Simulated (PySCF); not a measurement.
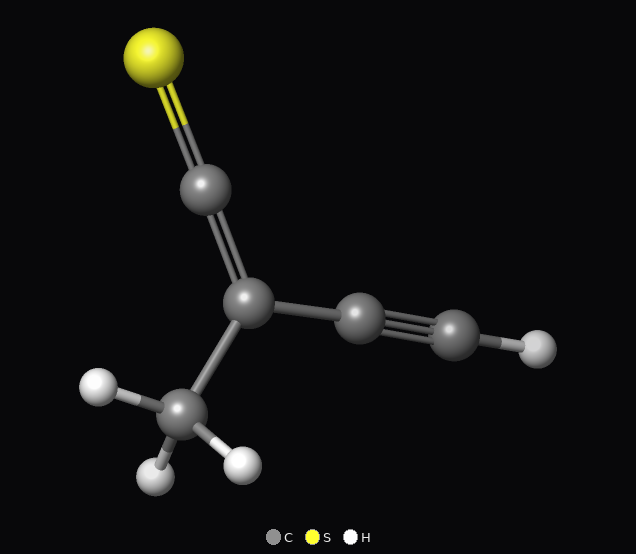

The geometry was computed by an optimisation with PBE0-D3(BJ)/def2-SVP. No frequency run is at hand to confirm it as a minimum.

Give the structural formula.

SMILES: C#CC(C)=C=S

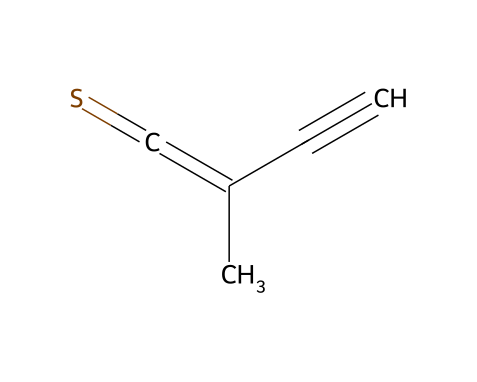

Time and hardware: the PBE0-D3(BJ)/def2-SVP geometry optimisation behind this (10 atoms in its input) took 20 s of wall time on one thread (processor not recorded).
